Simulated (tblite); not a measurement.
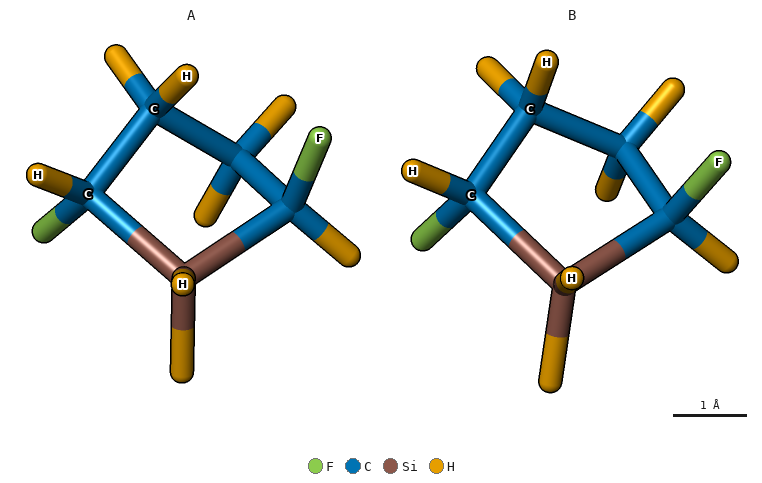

Two geometries of C₄H₈F₂Si, drawn at one scale. One is the start of a relaxation, the other its converged end. Style: stick. Shown from a free direction.

Method: GFN2-xTB geometry optimisation, gas phase in tblite. 

**Which geometry has the lower energy?**

Structure B is the relaxed one. After 62 geometry steps the energy has fallen by 0.628 eV. The atom that moves furthest after the best rigid fit is an H atom (0.50 Å). By element the largest moves are H 0.50 Å, F 0.42 Å, C 0.17 Å, Si 0.14 Å. Some distances before and after: C–Si 1.875 → 1.928 Å, C–H 1.118 → 1.091 Å, C–F 1.369 → 1.395 Å, C–C 1.541 → 1.526 Å. Among the angles between lasting bonds that change: F–C–H 114.1° → 104.9°, C–C–Si 96.6° → 105.4°, Si–C–H 109.3° → 116.8°. Among other motions, torsion angles change about C–C by about 25°.

The GFN2-xTB geometry optimisation behind this (15 atoms in its input) needed 0.37 s on one thread of Arm Neoverse V1, with a peak memory of 0.18 GiB. The host was shared with other jobs, which can slow a run.
